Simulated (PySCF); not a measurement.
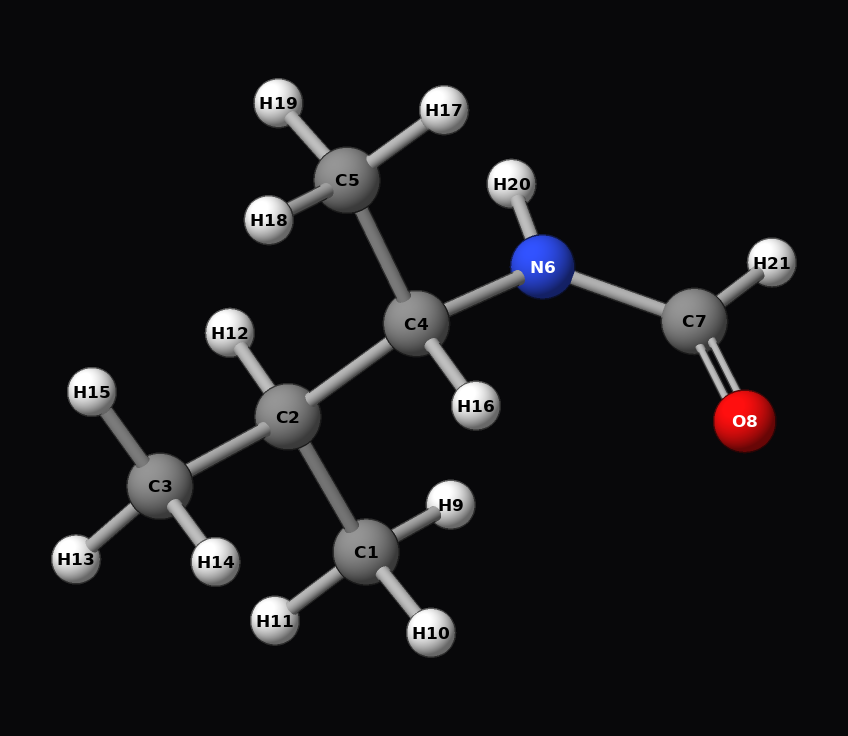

The questions are on ESP-fitted charges. The geometry was computed by an optimisation with GFN2-xTB. No frequency run is at hand to confirm it as a minimum. Properties computed with PBE0/pcSseg-1, gas phase (PySCF 2.14.0).

**Which atom carries the highest charge (most positive or least negative)?**

C7 (0.50 e).

**And the lowest?**

N6 (−0.62 e).

Give the ESP-fitted charges atom by atom.

```tsv
atom	value (e)
C1	−0.49
C2	0.27
C3	−0.56
C4	0.49
C5	−0.61
N6	−0.62
C7	0.50
O8	−0.54
H9	0.10
H10	0.14
H11	0.13
H12	−0.01
H13	0.16
H14	0.13
H15	0.13
H16	0.03
H17	0.16
H18	0.15
H19	0.13
H20	0.30
H21	0.02
```

The PBE0/pcSseg-1 NMR shielding run behind this (21 atoms in its input) took 28 s (wall time) on one thread of Intel Xeon 6975P-C, with a peak memory of 0.99 GiB. The host was shared, so the time is rough.
